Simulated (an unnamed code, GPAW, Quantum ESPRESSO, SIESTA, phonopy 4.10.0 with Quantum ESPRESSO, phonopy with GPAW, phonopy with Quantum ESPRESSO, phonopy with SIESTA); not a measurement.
# SrInH3 (Pm-3m): frozen phonons in the unit cell

Aim: the zone-centre modes of SrInH3 (Pm-3m) from the forces on displaced atoms, in more than one program.

Main program and level: Quantum ESPRESSO 7.5; DFT LDA, plane waves, GBRV ultrasoft pseudopotentials (first level).

The structure was built from a prototype and need not be the compound's stable phase.

**1. The structure**

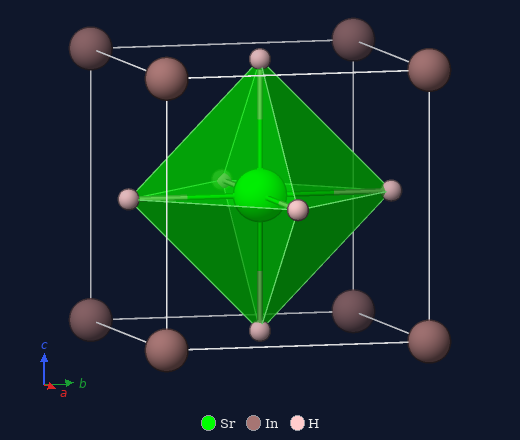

The cell as given, slightly off an axis (strontium green, indium brown, hydrogen pink). Some periodic images of atoms are drawn too.

**2. A probe with smearing**

A cheap run with smearing and empty bands tells whether the crystal has a gap, which sets the smearing width and the k meshes later on.

This step: DFT LDA, scalar-relativistic, plane waves, PAW; PAW set soft_1 (unnamed code).

Contents of input.yaml:

```yaml
crystal:
  lattice:
    - [4.72356, 0.0, 0.0]
    - [0.0, 4.72356, 0.0]
    - [0.0, 0.0, 4.72356]
  atoms:
    - { symbol: Sr, position: [0.5, 0.5, 0.5] }
    - { symbol: In, position: [0.0, 0.0, 0.0] }
    - { symbol: H, position: [0.0, 0.5, 0.5] }
    - { symbol: H, position: [0.5, 0.5, 0.0] }
    - { symbol: H, position: [0.5, 0.0, 0.5] }
kpoints:
  mp_grid: { grid: [4, 4, 4] }
hamiltonian:
  xc: lda
  pseudopotentials: { kind: paw, paw: { folder: soft_1 }, xc_functional: pbe }
scf:
  occupations: { method: gaussian, width: 0.1 }
output:
  forces: true
  stress: true
  eigenvalues: true
```

Run with:

```sh
$ dft run input.yaml --threads 4 --pin off --max-ram 9216MiB --backend cpu --events-out ev --progress --plain --runs-dir out
```

Numbers of over 12 decimals in the logs are rounded to 6 here.

What it wrote:

```text
Engine: dft, aarch64-unknown-linux-gnu
Pseudopotentials: kind: paw
Pseudopotential: Sr, paw, valence charge 10, recommended cutoff 420 eV (normal), soft_1/Sr.paw
Pseudopotential: In, paw, valence charge 13, recommended cutoff 420 eV (normal), soft_1/In.paw
Pseudopotential: H, paw, valence charge 1, recommended cutoff 420 eV (normal), soft_1/H.paw
Functional definition: SPW92
  exchange = slater_x
  correlation = pw_c
Crystal: 5 atoms, lattice volume = 105.392 Å³
Basis set: ecut = 420 eV, 2103 PW (Γ)
Bands: 18, of which v1, the nominal top of the filled ones, is band 13 counted from 1 (12 counted from 0)
Symmetry: 48 space group operations
Space group: Pm-3m (ITA 221), of the structure as read, at distance tolerance 4.7e-5 Å
k-points: 10 of 64
Non-local potential: Sr, projectors of the file, l = 0: 3, l = 1: 2, l = 2: 2
Non-local potential: In, projectors of the file, l = 0: 2, l = 1: 2, l = 2: 2, l = 3: 1
[...]
--- Forces (eV/Å), atoms counted from 1 ---
  atom   1  Sr    -0.00000000     0.00000000     0.00000000
  atom   2  In    -0.00000000     0.00000000     0.00000000
  atom   3  H      0.00000000    -0.00000000    -0.00000000
  atom   4  H      0.00000000    -0.00000000     0.00000000
  atom   5  H      0.00000000    -0.00000000    -0.00000000
  max |Σ_I F_I| component: 1.20e-30 eV/Å
--- Stress (GPa, compression-positive) ---
       -2.995681      -0.000000       0.000000
        0.000000      -2.995681       0.000000
        0.000000       0.000000      -2.995681
  P = ⅓ Tr σ = -2.9957 GPa (-29.957 kbar)
--- Band table (eV; the first three rows and the last of 10) ---
  k-point 0: bands = [... 9 lower, -2.5189, 1.5543, 1.5543, 2.5461, 5.5392, 5.5392, 5.5392, 8.8774, ... 1 higher]
  k-point 1: bands = [... 9 lower, -2.1221, 0.9827, 1.6155, 2.5084, 5.5065, 5.5065, 6.3146, 8.9623, ... 1 higher]
  k-point 2: bands = [... 9 lower, -1.4125, -0.1563, 1.6797, 3.1316, 5.4588, 5.4588, 6.8667, 9.0289, ... 1 higher]
  k-point 9: bands = [... 9 lower, -0.3537, 2.3418, 2.3418, 2.3418, 3.4119, 3.4119, 3.4119, 8.0116, ... 1 higher]
[key lines of the parts left out:]
SCF converged after 8 iterations
Free energy (F): -8947.803347 eV
Fermi energy:    3.271747 eV
```

The job ended after 0.56 s (4 threads of Arm Neoverse V1, shared host; peak memory 0.32 GiB; 1.7 s of CPU time).

Worked out from the results:

```yaml
pressure: -2.996 GPa
volume_per_atom: 21.08 Å³
gap_on_the_k_mesh: 0.2804 eV
```

A gap of 0.28 eV on this mesh is too small to trust, so smearing is kept; the start stands at -3.0 GPa.

**3. Relaxing the cell, Quantum ESPRESSO LDA**

A level has its own equilibrium cell, which is sought here; levels that aren't relaxed below take the first one's cell. Plane waves with GBRV ultrasoft potentials: the basis doesn't move with the atoms and converges with the cutoff.

This step: DFT LDA, plane waves, GBRV ultrasoft pseudopotentials (Quantum ESPRESSO 7.5).

Contents of relax.py:

```python
import os
import numpy as np
from ase.io import read, write
from ase.calculators.espresso import Espresso, EspressoProfile
from ase.constraints import FixSymmetry
from ase.optimize import BFGS
from ase.filters import FrechetCellFilter

def calculator(label):
    return Espresso(profile=EspressoProfile(command='mpirun -n 4 pw.x -nk 4', pseudo_dir=os.path.abspath('pseudo')), directory=label,
                    pseudopotentials={'Sr': 'Sr.upf', 'In': 'In.upf', 'H': 'H.upf'}, kpts=(6, 6, 6),
                    input_data=dict(ecutwfc=54.0, ecutrho=324.0, occupations='smearing', smearing='gaussian', degauss=0.002, conv_thr=1e-10,
                                    mixing_beta=0.7, electron_maxstep=200, tprnfor=True, tstress=True, disk_io='none'))

atoms = read('POSCAR')
atoms.set_constraint(FixSymmetry(atoms, symprec=1e-3))
atoms.calc = calculator('relax')
opt = BFGS(FrechetCellFilter(atoms), trajectory='relax.traj')
if not opt.run(fmax=0.002, steps=80):
    raise RuntimeError('relaxation not converged')
print('cell', atoms.cell.cellpar().round(4), 'volume per atom', round(atoms.get_volume() / len(atoms), 4))
```

Contents of POSCAR:

```
Sr In H 
 1.0000000000000000
     4.7235600000000000    0.0000000000000000    0.0000000000000000
     0.0000000000000000    4.7235600000000000    0.0000000000000000
     0.0000000000000000    0.0000000000000000    4.7235600000000000
 Sr  In  H  
   1   1   3
Direct
  0.5000000000000000  0.5000000000000000  0.5000000000000000
  0.0000000000000000  0.0000000000000000  0.0000000000000000
  0.0000000000000000  0.5000000000000000  0.5000000000000000
  0.5000000000000000  0.5000000000000000  0.0000000000000000
  0.5000000000000000  0.0000000000000000  0.5000000000000000
```

Run with:

```sh
$ python relax.py
```

What it wrote:

```text
[clock times left out]
Step          Energy          fmax
BFGS:    0    -2812.635988        0.400652
BFGS:    1    -2812.642779        0.392606
BFGS:    2    -2812.791213        0.102208
BFGS:    3    -2812.799270        0.022646
BFGS:    4    -2812.799807        0.000678
cell [ 4.4812  4.4812  4.4812 90.     90.     90.    ] volume per atom 17.9977
```

Step by step:

```csv
step,energy less that of the first step (eV),volume (Å³)
1,0.0000,105.39
2,-0.0068,105.03
3,-0.1552,93.15
4,-0.1633,89.30
5,-0.1638,89.99
```

```csv
"conventional cell, symmetrised",before,after,change
a (Å),4.724,4.481,-5.1 %
b (Å),4.724,4.481,-5.1 %
c (Å),4.724,4.481,-5.1 %
volume (Å³/atom),21.08,18.00,-14.6 %
```

The relaxed structure:

```
Sr In H
1.0
     4.48121    0.00000    0.00000
     0.00000    4.48121    0.00000
     0.00000    0.00000    4.48121
Sr In H
1 1 3
Direct
  0.50000 0.50000 0.50000
  0.00000 0.00000 0.00000
  0.00000 0.50000 0.50000
  0.50000 0.50000 0.00000
  0.50000 0.00000 0.50000
```

Numbers from this step:

```
volume per atom : 18.00 Å³
```

The cutoff is raised for this step, since the stress converges more slowly than the forces and a low one would shrink the cell.

**4. Forces on displaced atoms, Quantum ESPRESSO LDA (own cell)**

At the zone centre all cells move alike, so single atoms of the unit cell are moved, by 0.03 Å along the few directions that symmetry leaves unlike.

Contents of forces.py:

```python
import os
import numpy as np
from ase.io import read, write
from ase.calculators.espresso import Espresso, EspressoProfile
from glob import glob

def calculator(label):
    return Espresso(profile=EspressoProfile(command='mpirun -n 4 pw.x -nk 4', pseudo_dir=os.path.abspath('pseudo')), directory=label,
                    pseudopotentials={'Sr': 'Sr.upf', 'In': 'In.upf', 'H': 'H.upf'}, kpts=(6, 6, 6),
                    input_data=dict(ecutwfc=40.0, ecutrho=240.0, occupations='smearing', smearing='gaussian', degauss=0.002, conv_thr=1e-10,
                                    mixing_beta=0.7, electron_maxstep=200, tprnfor=True, tstress=False, disk_io='none'))

forces = []
for name in sorted(glob('POSCAR-*')):
    atoms = read(name, format='vasp')
    atoms.calc = calculator(name.replace('POSCAR', 'disp'))
    forces.append(atoms.get_forces())
    print(name, 'energy', round(atoms.get_potential_energy(), 6), 'eV  largest force', round(float(abs(forces[-1]).max()), 5), 'eV/A', flush=True)
np.save('forces.npy', np.array(forces))
```

Contents of POSCAR:

```
Sr In H 
 1.0000000000000000
     4.4812103000000016    0.0000000000000000    0.0000000000000000
     0.0000000000000000    4.4812103000000016    0.0000000000000000
     0.0000000000000000    0.0000000000000000    4.4812103000000016
 Sr  In  H  
   1   1   3
Direct
  0.4999999999999999  0.4999999999999999  0.4999999999999999
  0.0000000000000000  0.0000000000000000  0.0000000000000000
  0.0000000000000000  0.4999999999999999  0.4999999999999999
  0.4999999999999999  0.4999999999999999  0.0000000000000000
  0.4999999999999999  0.0000000000000000  0.4999999999999999
```

Contents of displace.py:

```python
import phonopy
from phonopy.interface.calculator import read_crystal_structure, write_supercells_with_displacements

cell, info = read_crystal_structure('POSCAR', interface_mode='vasp')
ph = phonopy.Phonopy(cell, supercell_matrix=[1, 1, 1], primitive_matrix='P')
ph.generate_displacements(distance=0.03)
write_supercells_with_displacements('vasp', ph.supercell, ph.supercells_with_displacements)
ph.save('phonopy_disp.yaml')
print(len(ph.supercells_with_displacements), 'displaced supercells of', len(ph.supercell), 'atoms')
```

Run with:

```sh
$ python displace.py
$ python forces.py
```

What it wrote:

```text
POSCAR-001 energy -2812.745294 eV  largest force 0.21221 eV/A
POSCAR-002 energy -2812.748732 eV  largest force 0.02965 eV/A
POSCAR-003 energy -2812.747196 eV  largest force 0.15038 eV/A
```

The largest force components lie between 0.030 and 0.21 eV/Å. The forces are taken at 40 Ry, well under the cutoff of the relaxation, so they carry a larger basis error.

**5. Force constants by phonopy, Quantum ESPRESSO LDA (own cell)**

Forces over shifts give the constants, symmetry fills in the rest, and the drift of the forces is removed so that the acoustic modes vanish at Γ.

Contents of phonons.py:

```python
import numpy as np
import phonopy

ph = phonopy.load('phonopy_disp.yaml', produce_fc=False, is_nac=False)
f = np.load('forces.npy')
ph.forces = f - f.mean(axis=1, keepdims=True)
ph.produce_force_constants()
ph.symmetrize_force_constants()
ph.run_qpoints([[0, 0, 0]])
print('THz', np.round(ph.qpoints.frequencies[0], 3))
ph.set_irreps([0, 0, 0], degeneracy_tolerance=0.05)
ph.show_irreps()
```

Run with:

```sh
$ python phonons.py
```

What it wrote:

```text
THz [-16.486 -16.486 -16.486 -13.748 -13.748 -13.748  -0.     -0.      0.
   2.034   2.034   2.034  41.682  41.682  41.682]

-------------------------------
  Irreducible representations
-------------------------------
q-point: [0. 0. 0.]
Point group: m-3m
Point group at q-point: m-3m

Original rotation matrices:

     1         2         3         4         5         6
 --------  --------  --------  --------  --------  --------
  1  0  0  -1  0  0   0 -1  0   0  1  0  -1  0  0   1  0  0
  0  1  0   0 -1  0   1  0  0  -1  0  0   0 -1  0   0  1  0
  0  0  1   0  0 -1   0  0  1   0  0 -1   0  0  1   0  0 -1

     7         8         9        10        11        12
 --------  --------  --------  --------  --------  --------
  0  1  0   0 -1  0   1  0  0  -1  0  0   0 -1  0   0  1  0
 -1  0  0   1  0  0   0 -1  0   0  1  0  -1  0  0   1  0  0
  0  0  1   0  0 -1   0  0 -1   0  0  1   0  0 -1   0  0  1

    13        14        15        16        17        18
 --------  --------  --------  --------  --------  --------
 -1  0  0   1  0  0   0  1  0   0 -1  0   0  0  1   0  0 -1
  0  1  0   0 -1  0   1  0  0  -1  0  0   1  0  0  -1  0  0
  0  0 -1   0  0  1   0  0 -1   0  0  1   0  1  0   0 -1  0

    19        20        21        22        23        24
 --------  --------  --------  --------  --------  --------
  0  0  1   0  0 -1   0  0  1   0  0 -1   0  0  1   0  0 -1
  0 -1  0   0  1  0  -1  0  0   1  0  0   0  1  0   0 -1  0
  1  0  0  -1  0  0   0 -1  0   0  1  0  -1  0  0   1  0  0

    25        26        27        28        29        30
 --------  --------  --------  --------  --------  --------
  0  0 -1   0  0  1   0  0 -1   0  0  1   0  0 -1   0  0  1
  1  0  0  -1  0  0   0 -1  0   0  1  0  -1  0  0   1  0  0
  0 -1  0   0  1  0  -1  0  0   1  0  0   0  1  0   0 -1  0

    31        32        33        34        35        36
 --------  --------  --------  --------  --------  --------
  0  0 -1   0  0  1   0  1  0   0 -1  0   1  0  0  -1  0  0
[...]
37        38        39        40        41        42
 --------  --------  --------  --------  --------  --------
[...]
43        44        45        46        47        48
 --------  --------  --------  --------  --------  --------
[...]
Transformation matrix:

 1.000  0.000  0.000
 0.000  1.000  0.000
 0.000  0.000  1.000

Rotation matrices after transformation matrix:

     E         i        C4        S4       C4^2       sgh
 --------  --------  --------  --------  --------  --------
[...]
C4        S4       C4^2       sgh       C2        sgd
 --------  --------  --------  --------  --------  --------
[...]
C4^2       sgh       C2        sgd       C3        S6
 --------  --------  --------  --------  --------  --------
[...]
C2        sgd       C3        S6        C4        S4
 --------  --------  --------  --------  --------  --------
[...]
C3        S6        C2        sgd       C3        S6
 --------  --------  --------  --------  --------  --------
[...]
C4        S4        C3        S6        C4        S4
 --------  --------  --------  --------  --------  --------
[...]
0  1  0   0 -1  0   0  0  1   0  0 -1   0  0  1   0  0 -1
  1  0  0  -1  0  0   1  0  0  -1  0  0   0 -1  0   0  1  0

    C3        S6        C2        sgd       C3        S6
 --------  --------  --------  --------  --------  --------
  0 -1  0   0  1  0  -1  0  0   1  0  0   0 -1  0   0  1  0
  0  0  1   0  0 -1   0  0  1   0  0 -1   0  0 -1   0  0  1
 -1  0  0   1  0  0   0  1  0   0 -1  0   1  0  0  -1  0  0

    C2        sgd       C3        S6        C4        S4
 --------  --------  --------  --------  --------  --------
 -1  0  0   1  0  0   0  1  0   0 -1  0   1  0  0  -1  0  0
  0  0 -1   0  0  1   0  0 -1   0  0  1   0  0 -1   0  0  1
  0 -1  0   0  1  0  -1  0  0   1  0  0   0  1  0   0 -1  0

Character table:

  1 ( -16.486): T1u
    ( 3,   0.0) ( 3, 180.0) ( 1,   0.0) ( 1, 180.0) ( 1, 180.0) ( 1,   0.0)
    ( 1,   0.0) ( 1, 180.0) ( 1, 180.0) ( 1,   0.0) ( 1, 180.0) ( 1,   0.0)
    ( 1, 180.0) ( 1,   0.0) ( 1, 180.0) ( 1,   0.0) ( 0,   0.0) ( 0,   0.0)
    ( 1, 180.0) ( 1,   0.0) ( 0,   0.0) ( 0,   0.0) ( 1,   0.0) ( 1, 180.0)
    ( 0,   0.0) ( 0,   0.0) ( 1, 180.0) ( 1,   0.0) ( 0,   0.0) ( 0,   0.0)
    ( 1,   0.0) ( 1, 180.0) ( 0,   0.0) ( 0,   0.0) ( 1,   0.0) ( 1, 180.0)
    ( 0,   0.0) ( 0,   0.0) ( 1, 180.0) ( 1,   0.0) ( 0,   0.0) ( 0,   0.0)
    ( 1, 180.0) ( 1,   0.0) ( 0,   0.0) ( 0,   0.0) ( 1,   0.0) ( 1, 180.0)

  4 ( -13.748): T2u
    ( 3,   0.0) ( 3, 180.0) ( 1, 180.0) ( 1,   0.0) ( 1, 180.0) ( 1,   0.0)
    ( 1, 180.0) ( 1,   0.0) ( 1, 180.0) ( 1,   0.0) ( 1,   0.0) ( 1, 180.0)
    ( 1, 180.0) ( 1,   0.0) ( 1,   0.0) ( 1, 180.0) ( 0,   0.0) ( 0,   0.0)
    ( 1,   0.0) ( 1, 180.0) ( 0,   0.0) ( 0,   0.0) ( 1, 180.0) ( 1,   0.0)
    ( 0,   0.0) ( 0,   0.0) ( 1,   0.0) ( 1, 180.0) ( 0,   0.0) ( 0,   0.0)
    ( 1, 180.0) ( 1,   0.0) ( 0,   0.0) ( 0,   0.0) ( 1, 180.0) ( 1,   0.0)
    ( 0,   0.0) ( 0,   0.0) ( 1,   0.0) ( 1, 180.0) ( 0,   0.0) ( 0,   0.0)
    ( 1,   0.0) ( 1, 180.0) ( 0,   0.0) ( 0,   0.0) ( 1, 180.0) ( 1,   0.0)

  7 (  -0.000): T1u
[...]
10 (   2.034): T1u
[...]
13 (  41.682): T1u
    ( 3,   0.0) ( 3, 180.0) ( 1,   0.0) ( 1, 180.0) ( 1, 180.0) ( 1,   0.0)
    ( 1,   0.0) ( 1, 180.0) ( 1, 180.0) ( 1,   0.0) ( 1, 180.0) ( 1,   0.0)
    ( 1, 180.0) ( 1,   0.0) ( 1, 180.0) ( 1,   0.0) ( 0,   0.0) ( 0,   0.0)
    ( 1, 180.0) ( 1,   0.0) ( 0,   0.0) ( 0,   0.0) ( 1,   0.0) ( 1, 180.0)
    ( 0,   0.0) ( 0,   0.0) ( 1, 180.0) ( 1,   0.0) ( 0,   0.0) ( 0,   0.0)
    ( 1,   0.0) ( 1, 180.0) ( 0,   0.0) ( 0,   0.0) ( 1,   0.0) ( 1, 180.0)
    ( 0,   0.0) ( 0,   0.0) ( 1, 180.0) ( 1,   0.0) ( 0,   0.0) ( 0,   0.0)
    ( 1, 180.0) ( 1,   0.0) ( 0,   0.0) ( 0,   0.0) ( 1,   0.0) ( 1, 180.0)
```

Numbers from this step:

```
highest optical zone-centre mode (no LO-TO term) : 1390 cm⁻¹
lowest optical zone-centre mode                  : -549.9 cm⁻¹
```

No LO-TO term; unit eigenvectors of the mass-weighted matrix. The modes at Γ (shares of kinetic energy by element, %) (negative means imaginary):

```csv
mode,frequency (cm⁻¹),symmetry,Sr %,In %,H %
1,-549.9,T1u,0,1,99
2,-549.9,T1u,0,1,99
3,-549.9,T1u,0,1,99
4,-458.6,T2u,0,0,100
5,-458.6,T2u,0,0,100
6,-458.6,T2u,0,0,100
7,0.0,T1u,43,56,1
8,0.0,T1u,43,56,1
9,0.0,T1u,43,56,1
10,67.8,T1u,56,43,1
11,67.8,T1u,56,43,1
12,67.8,T1u,56,43,1
13,1390.4,T1u,1,0,99
14,1390.4,T1u,1,0,99
15,1390.4,T1u,1,0,99
```

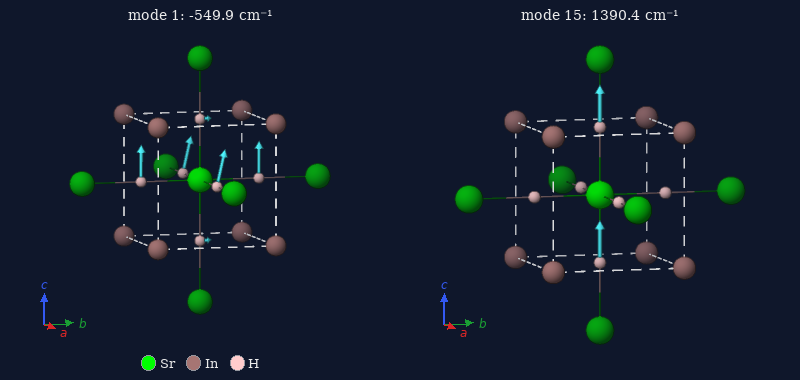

Displacement patterns of modes 1 and 15 at Γ; arrows are exaggerated. Some periodic images of atoms are drawn too.

The lowest optical mode at Γ is imaginary, 550i cm⁻¹.

**6. The level's own cell, SIESTA LDA DZP**

A level has its own equilibrium cell, which is sought here; levels that aren't relaxed below take the first one's cell. Strictly confined atomic orbitals (DZP) keep the basis small; forces then carry an error of the basis and a ripple from the real-space grid.

This step: DFT LDA, numerical atomic orbitals (DZP), PseudoDojo norm-conserving pseudopotentials converted to PSML (SIESTA 5.4.2).

Contents of relax.py:

```python
import os
import numpy as np
from ase.io import read, write
from ase.units import Rydberg
from ase.calculators.siesta import Siesta
from ase.calculators.siesta.parameters import Species
from ase.constraints import FixSymmetry
from ase.optimize import BFGS
from ase.filters import FrechetCellFilter

def calculator(label):
    return Siesta(label='siesta', directory=label, command='mpirun -n 4 siesta < PREFIX.fdf > PREFIX.out', xc='PW92', basis_set='DZP',
                  energy_shift=0.02 * Rydberg, mesh_cutoff=800 * Rydberg, spin='non-polarized', pseudo_path=os.path.abspath('pseudo'), symlink_pseudos=True,
                  species=[Species(symbol=e, basis_set='DZP', pseudopotential=e + '.psml') for e in ['Sr', 'In', 'H']],
                  fdf_arguments={'kgrid.MonkhorstPack': ['8 0 0 0.0', '0 8 0 0.0', '0 0 8 0.0'], 'SCF.DM.Tolerance': 1e-6, 'MaxSCFIterations': 200, 'SCF.MustConverge': True,
                                 'ElectronicTemperature': '0.01 eV', 'SCF.Mixer.Weight': 0.2, 'SCF.Mixer.History': 8, 'Diag.ParallelOverK': True,
                                 'Grid.CellSampling': ['0.5 0.5 0.0', '0.5 0.0 0.5', '0.0 0.5 0.5']})

atoms = read('POSCAR')
atoms.set_constraint(FixSymmetry(atoms, symprec=1e-3))
atoms.calc = calculator('relax')
opt = BFGS(FrechetCellFilter(atoms), trajectory='relax.traj')
if not opt.run(fmax=0.002, steps=80):
    raise RuntimeError('relaxation not converged')
print('cell', atoms.cell.cellpar().round(4), 'volume per atom', round(atoms.get_volume() / len(atoms), 4))
```

POSCAR is that of step 4.

Run with:

```sh
$ python relax.py
```

What it wrote:

```text
[clock times left out]
Step          Energy          fmax
BFGS:    0    -2777.580717        0.152325
BFGS:    1    -2777.581696        0.148101
BFGS:    2    -2777.597111        0.014302
BFGS:    3    -2777.597255        0.000345
cell [ 4.546  4.546  4.546 90.    90.    90.   ] volume per atom 18.7895
```

Relaxation path:

```csv
step,energy less that of the first step (eV),volume (Å³)
1,0.0000,89.99
2,-0.0010,90.11
3,-0.0164,94.33
4,-0.0165,93.95
```

```csv
"conventional cell, symmetrised",before,after,change
a (Å),4.481,4.546,+1.4 %
b (Å),4.481,4.546,+1.4 %
c (Å),4.481,4.546,+1.4 %
volume (Å³/atom),18.00,18.79,+4.4 %
```

The relaxed structure:

```xyz
5
Lattice="4.5460 0.0000 0.0000 0.0000 4.5460 0.0000 0.0000 0.0000 4.5460" Properties=species:S:1:pos:R:3 pbc="T T T"
Sr    2.2730    2.2730    2.2730
In    0.0000    0.0000    0.0000
H     0.0000    2.2730    2.2730
H     2.2730    2.2730    0.0000
H     2.2730    0.0000    2.2730
```

Numbers from this step:

```
volume per atom : 18.79 Å³
```

Its volume is 4.4 % above that of the first level, more than one functional should allow: the basis or the potentials of one of the two are at fault.

(Part 1 of 2 ends here.)

[Host names and launcher messages were left out of these logs when they were recorded.]

[Logs are printed without paths, hosts, clocks, repeated set-up lines and the standing remarks that a program may print on its own settings, such as how far it seeks lower states.]

[Hosts, paths, dates, database ids (printed as entryN), source tags and the programs' standing remarks are cut or masked in the printed files.]
